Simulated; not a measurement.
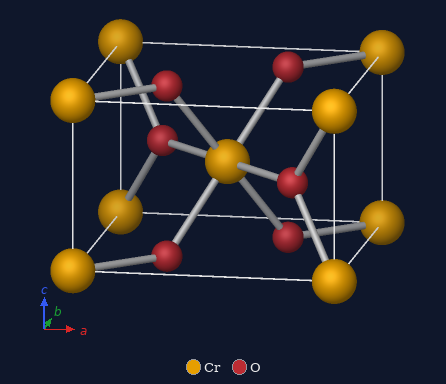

Shown here is a ball-and-stick view of the crystal, taken slightly off an axis. The frame is the conventional unit cell; atoms at its boundary are shown with their periodic copies. Cell: a = 4.51 Å, b = 4.51 Å, c = 2.97 Å, α = 90.00°, β = 90.00°, γ = 90.00°.

Origin: a generated cell, made by putting these elements into a known structure type (the compound may or may not exist in this form); unrelaxed. It was the input of a calculation with the program.

Q: Explain the picture.

A: The stoichiometry is CrO₂. The atoms follow space group P4_2/mnm (No. 136); the Bravais lattice is primitive tetragonal. The prototype is rutile. One cell contains 2 Cr, 4 O, 6 atoms in all. Around each Cr lie six O in a distorted octahedral arrangement at about 1.9 Å. The O atoms are each bonded to three Cr at about 1.9 Å. Not all metal-metal contacts are counted. The bonds build a three-dimensional framework.

Calculation details: unnamed code, DFT, PAW plane waves, PBE+U; E_cut = 420 eV, k-grid 5×5×8, Fermi-Dirac smearing of 0.1 eV, U_eff = 5.01 eV on Cr d, collinear spins.

Q: Which atoms carry magnetic moments in this run, and how do they order?

A: The state reached is ferromagnetic. Sizes: Cr 2.2 μB; net moment 4.0 μB in the run's cell of 6 atoms.

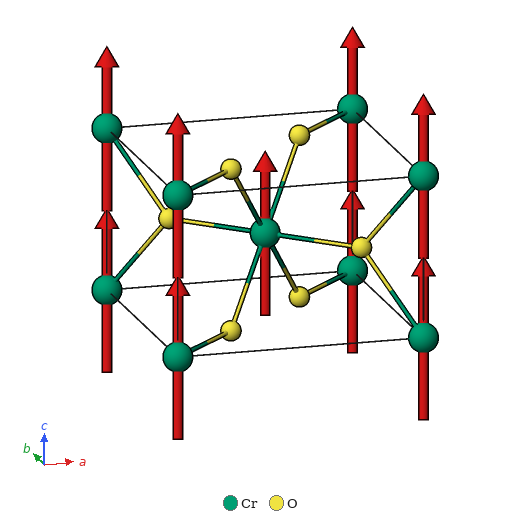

Site moments above 0.25 μB as arrows, small induced ones on non-metal atoms left out (red along the largest or up, blue against, purple across). The run's cell of 6 atoms is drawn.

Q: Does it come out as a metal, or with a gap?

A: A metal: bands cross the Fermi level.

Q: What charge does Bader's analysis assign to each element?

A: Cr +1.99 e; O -0.99 e.

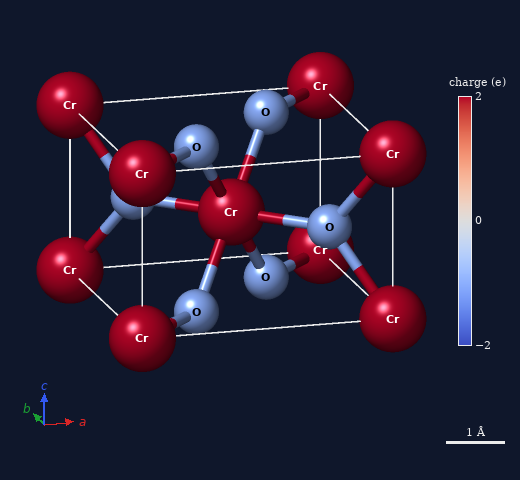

The atoms coloured by those charges. The run's cell of 6 atoms is drawn.

Q: Can this geometry be taken as optimised?

A: No. The largest force is 0.08 eV/Å, on O. The pressure is 2.2 GPa, so the cell would expand. The stress isn't hydrostatic: its largest component is 4.0 GPa.

Cost: the run behind this (6 atoms in its input) took 65 s (wall time) on one thread (processor not recorded). The program was a development build.
